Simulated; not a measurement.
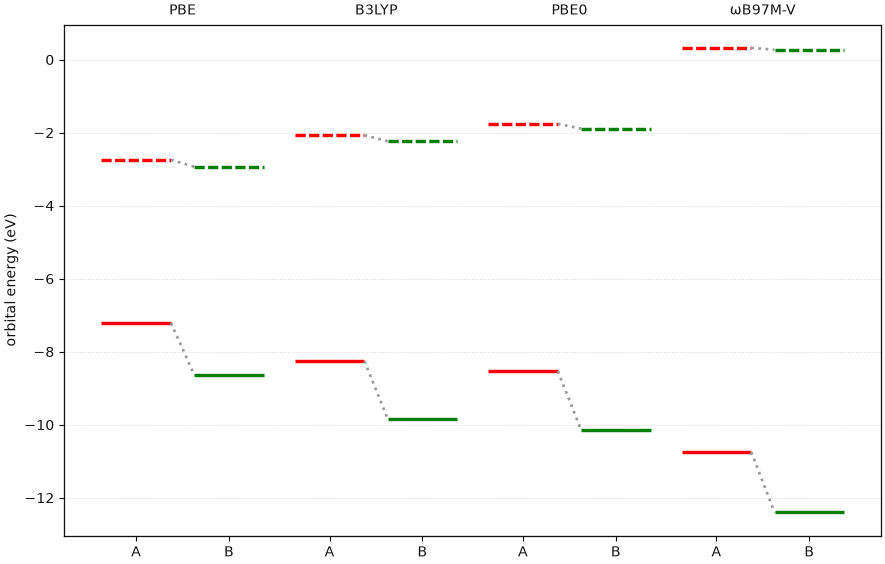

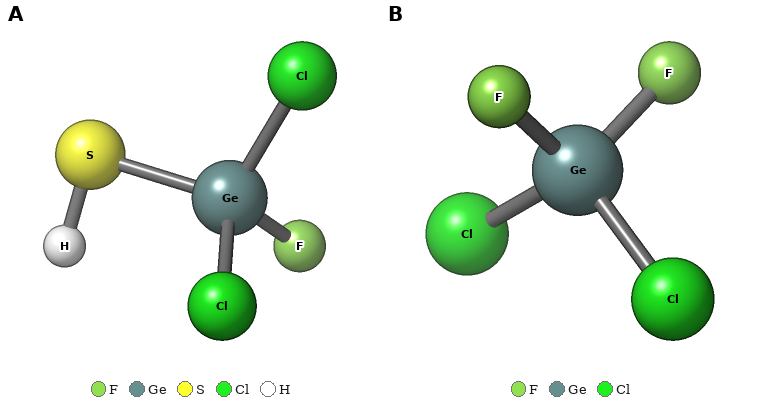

One change: A, GeHSCl₂F (SMILES [F][Ge]([SH])([Cl])[Cl]), becomes B, GeCl₂F₂ (SMILES [F][Ge]([F])([Cl])[Cl]). SH on Ge is replaced by F. HOMO (solid) and LUMO (dashed) computed in def2-TZVPP at PBE0-D4/def2-TZVP geometries, both minima by their frequencies, gas phase. Empty levels above zero depend strongly on the basis.

**What does the change do to HOMO and LUMO?**

PBE: the HOMO falls by 1.42 eV, the LUMO falls by 0.19 eV, and the separation goes from 4.47 to 5.70 eV. B3LYP: the HOMO falls by 1.58 eV, the LUMO falls by 0.17 eV, and the separation goes from 6.19 to 7.60 eV. PBE0: the HOMO falls by 1.61 eV, the LUMO falls by 0.13 eV, and the separation goes from 6.78 to 8.25 eV. ωB97M-V: the HOMO falls by 1.65 eV, the LUMO falls by 0.05 eV, and the separation goes from 11.07 to 12.67 eV.

**Do the functionals agree on the effect?**

They agree on the direction for both levels; the HOMO shift lies between −1.65 and −1.42 eV and the LUMO shift between −0.19 and −0.05 eV, while the separations themselves differ by up to 7.0 eV between functionals.
